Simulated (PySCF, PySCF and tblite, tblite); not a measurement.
# C₆H₇N₃: a path driven as a shift of bonds, and NMR exchange, part 2 of 2

PySCF and tblite. Atoms count from 0.

## 12. Shieldings, end: PBE0/pcSseg-1

The job: settings as JSON, then the geometry in Å.

```
{"job": {"kind": "nmr", "xc": "PBE0", "basis": "pcSseg-1", "pop": false}, "charge": 0, "multiplicity": 1}
C     -2.319558    -0.536798     0.565811
C     -1.475572     0.521333    -0.160602
C     -0.005426     0.246214    -0.106005
C      1.008319     0.774760     0.675571
C      2.174750     0.053540     0.292925
C      3.500063     0.218627     0.802384
N      4.561853     0.380334     1.241253
N      1.903972    -0.852657    -0.653331
N      0.595964    -0.716346    -0.868434
H     -2.041771    -0.596346     1.629356
H     -2.173353    -1.537258     0.128016
H     -3.391329    -0.294064     0.501732
H     -1.795054     0.594954    -1.215172
H     -1.653731     1.512319     0.283073
H      0.929738     1.566410     1.415366
H      0.151400    -1.305267    -1.563875
```

The program printed:

```text
coarse grid: 14048 points
cycle   1  E = -396.4472827593  dE =  1.499e+00  |g| = 5.232e-01  |ddm| = 3.889e+00
cycle   2  E = -396.2934769113  dE =  1.538e-01  |g| = 9.901e-01  |ddm| = 1.460e+00
cycle   3  E = -396.5118814950  dE = -2.184e-01  |g| = 1.740e-01  |ddm| = 9.883e-01
cycle   4  E = -396.5174411485  dE = -5.560e-03  |g| = 8.019e-02  |ddm| = 1.834e-01
cycle   5  E = -396.5186972869  dE = -1.256e-03  |g| = 2.454e-02  |ddm| = 7.294e-02
cycle   6  E = -396.5188252638  dE = -1.280e-04  |g| = 5.825e-03  |ddm| = 2.263e-02
cycle   7  E = -396.5188331816  dE = -7.918e-06  |g| = 1.897e-03  |ddm| = 6.852e-03
final grid: 137832 points
cycle   8  E = -396.5680533309  dE = -3.103e-05  |g| = 8.048e-03  |ddm| = 3.522e-02
cycle   9  E = -396.5680368108  dE =  1.652e-05  |g| = 1.179e-02  |ddm| = 1.607e-02
cycle  10  E = -396.5680676085  dE = -3.080e-05  |g| = 2.420e-03  |ddm| = 1.023e-02
cycle  11  E = -396.5680690242  dE = -1.416e-06  |g| = 4.377e-04  |ddm| = 2.160e-03
cycle  12  E = -396.5680690536  dE = -2.938e-08  |g| = 2.485e-04  |ddm| = 5.446e-04
cycle  13  E = -396.5680690659  dE = -1.233e-08  |g| = 7.047e-05  |ddm| = 2.252e-04
cycle  14  E = -396.5680690670  dE = -1.071e-09  |g| = 2.508e-05  |ddm| = 7.747e-05
cycle  15  E = -396.5680690671  dE = -1.407e-10  |g| = 7.680e-06  |ddm| = 2.598e-05
converged SCF energy = -396.5680690671

GIAO shielding tensors (ppm)
atom      isotropic    diamagn.    paramagn.     s11        s22        s33       span
  0 C      165.506     245.713     -80.206    154.084    158.510    183.925     29.841
  1 C      162.056     244.168     -82.112    147.778    164.834    173.556     25.778
  2 C       34.170     256.251    -222.081    -36.269      9.064    129.713    165.982
  3 C       68.093     254.665    -186.572     -3.114     59.345    148.048    151.162
  4 C       52.186     253.688    -201.502    -35.715     66.708    125.565    161.280
  5 C       64.769     256.198    -191.429    -51.913    -44.743    290.961    342.874
  6 N      -55.640     339.260    -394.900   -229.546   -181.639    244.265    473.811
  7 N      -96.844     321.666    -418.509   -373.024    -94.753    177.246    550.270
  8 N       35.819     327.239    -291.420    -74.484     62.284    119.658    194.142
  9 H       30.039      28.873       1.166     25.830     28.829     35.458      9.629
 10 H       30.149      29.478       0.671     25.438     29.485     35.524     10.086
 11 H       29.890      26.892       2.997     25.808     26.532     37.328     11.520
 12 H       28.726      29.312      -0.586     24.460     27.404     34.312      9.852
 13 H       28.593      29.539      -0.947     23.430     28.153     34.194     10.764
 14 H       24.793      32.417      -7.624     22.216     25.016     27.147      4.931
 15 H       22.204      33.991     -11.787     16.648     24.326     25.636      8.988
```

It took 26 s on 1 thread of Arm Neoverse V1, shared host; peak memory 0.86 GiB.

In short: HOMO -7.68 eV, LUMO -0.84 eV; dipole 7.29 D.

## 13. Barriers, rates and exchange

The job: settings as JSON, then the geometry in Å.

```
{"job": {"smiles": "CCc1cc(C#N)[nH]n1", "charge": 0, "mult": 1, "motion": "shift", "what": "1,2-shift in an azole", "atoms": [15, 7, 8], "drives": [{"terms": [["d", [15, 7], 1], ["d", [15, 8], -1]], "neg": true, "n": 14}], "study": "path", "level": {"kind": "nmr", "xc": "PBE0", "basis": "pcSseg-1"}, "fields": [250, 360, 700], "first": 5, "seed": 840, "refine": {"xc": "B3LYP", "basis": "def2-SVP"}, "kind": "path"}, "charge": 0, "multiplicity": 1}
C     -2.321022    -0.394536     0.853720
C     -1.634104     0.477158    -0.198647
C     -0.173180     0.194629    -0.254017
C      0.809183     0.563819     0.680753
C      1.989995     0.035517     0.182079
C      3.293945     0.085900     0.687248
N      4.361163     0.129400     1.106258
N      1.660534    -0.596818    -0.976869
N      0.368556    -0.503651    -1.240916
H     -1.896680    -0.212614     1.838676
H     -2.193572    -1.447080     0.612122
H     -3.384597    -0.172678     0.888631
H     -2.061374     0.275235    -1.181201
H     -1.789203     1.531068     0.043555
H      0.683637     1.132094     1.579244
H      2.279118    -1.088499    -1.602989
```

The program printed:

```text
stationary points (kcal/mol above the start)
  n  kind          group   xTB      DFT    lowest mode
  0  minimum      C1       0.00     0.00      36.6
  1  saddle       C1      47.04    51.69   -1620.0
  2  minimum      C1      -0.24    -0.62      34.8

GFN2-xTB energies: T/K, barrier G, reaction G (kcal/mol), k forward, k back (1/s)
 150.00    42.90    -0.08   9.67e-51   7.34e-51
 200.00    42.89    -0.08   5.68e-35   4.63e-35
 250.00    42.87    -0.08   1.73e-25   1.47e-25
 298.15    42.86    -0.08   2.38e-19   2.09e-19
 350.00    42.84    -0.07   1.29e-14   1.16e-14
 400.00    42.83    -0.07    3.3e-11   3.03e-11
 500.00    42.81    -0.06   2.02e-06    1.9e-06

B3LYP-D3(BJ)/def2-SVP energies: T/K, barrier G, reaction G (kcal/mol), k forward, k back (1/s)
 150.00    48.93    -0.35   1.61e-59   5.04e-60
 200.00    48.91    -0.35   1.48e-41   6.21e-42
 250.00    48.90    -0.34   9.35e-31   4.68e-31
 298.15    48.88    -0.34   9.14e-24   5.14e-24
 350.00    48.87    -0.34   2.23e-18   1.37e-18
 400.00    48.86    -0.33   1.69e-14   1.11e-14
 500.00    48.84    -0.32    4.7e-09   3.39e-09

PBE0/pcSseg-1 + D3(BJ) energies: T/K, barrier G, reaction G (kcal/mol), k forward, k back (1/s)
 150.00    47.56    -0.47   1.62e-57    3.4e-58
 200.00    47.54    -0.46   4.69e-40   1.46e-40
 250.00    47.53    -0.46   1.48e-29   5.85e-30
 298.15    47.51    -0.46   9.28e-23   4.27e-23
 350.00    47.50    -0.46   1.61e-17   8.33e-18
 400.00    47.48    -0.45    9.5e-14   5.38e-14
 500.00    47.46    -0.44   1.87e-08    1.2e-08
```

Barriers by level (kcal/mol; entropies in cal/(mol K)). Zero-point and thermal terms come from xTB in every row. ΔG‡ leaves symmetry out; the rate counts one path; effective ΔG‡, where given, is the barrier that would give that rate by Eyring's equation alone:

```csv
level,ΔE‡,with zero-point,ΔH‡,ΔS‡,ΔG‡ (298 K),ΔE of reaction,k at 298 K (1/s),effective ΔG‡
GFN2-xTB,47.04,42.94,42.95,0.3,42.86,-0.24,2.4e-19,42.86
B3LYP-D3(BJ)/def2-SVP,53.06,48.96,48.97,0.3,48.88,-0.50,9.1e-24,48.88
PBE0/pcSseg-1 + D3(BJ),51.69,47.59,47.60,0.3,47.51,-0.62,9.3e-23,47.51
```

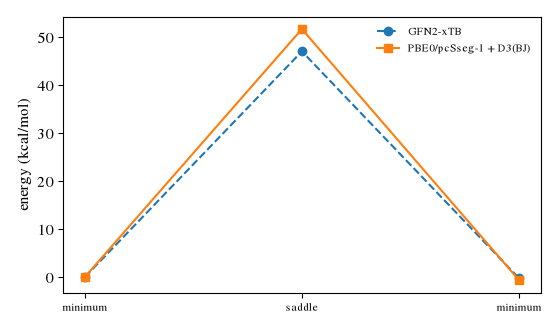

The xTB stationary points, at both levels.

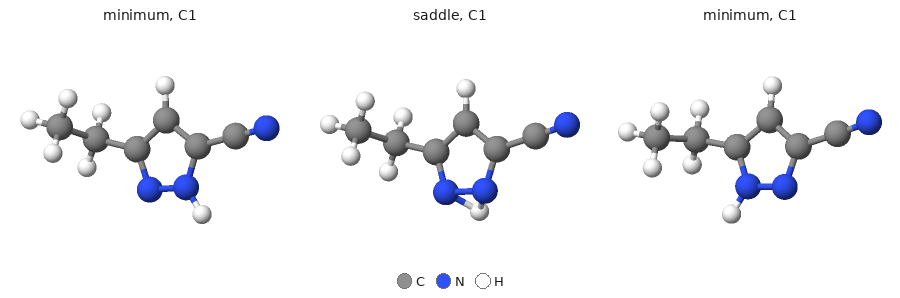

The stationary points in order.

Sites that the driver pairs across this motion, and where their lines would merge (no couplings; faster rotations or exchange between molecules can average them sooner):

| nucleus | sites: shielding (ppm) | proton frequency (MHz) | spread (Hz) | coalescence (K) | lines at 298 K |
| --- | --- | --- | --- | --- | --- |
| ¹⁵N | N7: 38.6; N7 (end): -96.8 | 700 | 9615 | above 800 | – |
| ¹⁵N | N8: -91.7; N8 (end): 35.8 | 700 | 9052 | above 800 | – |
| ¹³C | C4: 64.6; C4 (end): 52.2 | 700 | 2189 | above 800 | – |
| ¹³C | C2: 23.3; C2 (end): 34.2 | 700 | 1916 | above 800 | – |
| ¹⁵N | N6: -70.0; N6 (end): -55.6 | 700 | 1016 | above 800 | – |
| ¹³C | C5: 68.1; C5 (end): 64.8 | 700 | 590 | above 800 | – |
| ¹³C | C1: 159.0; C1 (end): 162.1 | 700 | 533 | above 800 | – |
| ¹³C | C3: 65.4; C3 (end): 68.1 | 700 | 479 | above 800 | – |

Rows that set an atom against itself at the end compare its shielding in the two forms.

## 14. Outcome

What follows sums up all 2 parts.

```
                        quantity                               value
barrier (PBE0/pcSseg-1 + D3(BJ))  ΔE‡ 51.7, ΔG‡(298 K) 47.5 kcal/mol
              barrier (GFN2-xTB)                   ΔE‡ 47.0 kcal/mol
                   rate at 298 K                         9.3e-23 s⁻¹
                 end of the path        -0.6 kcal/mol from the start
```

In words: The barrier is 51.7 kcal/mol at the DFT level (xTB: 47.0); with thermal terms and the count of paths the DFT value gives a rate of 9.3e-23 s⁻¹ at 298 K. An error of 1.4 kcal/mol changes that rate tenfold. The moving atom is hydrogen and the barrier is narrow, so tunnelling, which is left out, should speed the exchange.
